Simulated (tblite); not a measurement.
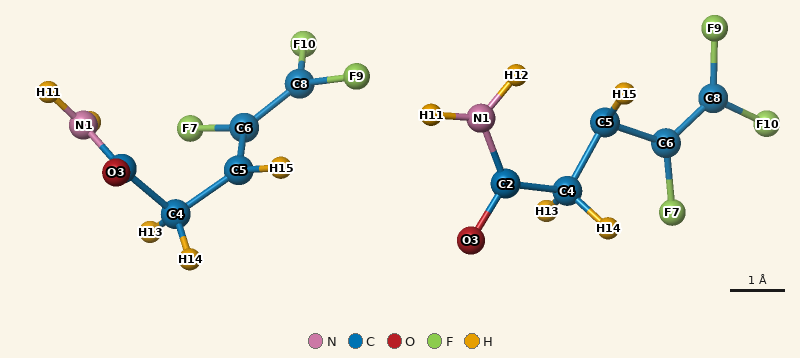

Two geometries of C5H5F3NO (multiplicity 2), drawn at one scale. One is the start of a relaxation, the other its converged end. Style: ball-and-stick. Shown at a tilt.

Computed with GFN2-xTB geometry optimisation, gas phase in tblite. 

Which one is relaxed?

Answer. The left one is the relaxed one. The largest move after the best rigid fit is that of F7, 2.25 Å. Largest moves by element: F 2.25 Å, H 2.21 Å, O 1.93 Å, C 1.16 Å, N 1.05 Å. Near-neighbour distances that change, for instance: C5–C6 1.502 → 1.379 Å, C2–C4 1.460 → 1.550 Å, C2–O3 1.288 → 1.204 Å, N1–C2 1.416 → 1.344 Å. Among the angles between lasting bonds that change: C4–C5–C6 105.5° → 122.8°, N1–C2–C4 124.2° → 113.2°, C6–C5–H15 110.4° → 117.7°. Groups turn about C2–C4 by about 80°. Over 155 geometry steps the energy falls by 43.0 kcal/mol.

The GFN2-xTB geometry optimisation behind this (15 atoms in its input) needed 1.1 s of wall time on one thread of Arm Neoverse V1, with a peak memory of 0.18 GiB. The host was shared with other jobs, which can slow a run.
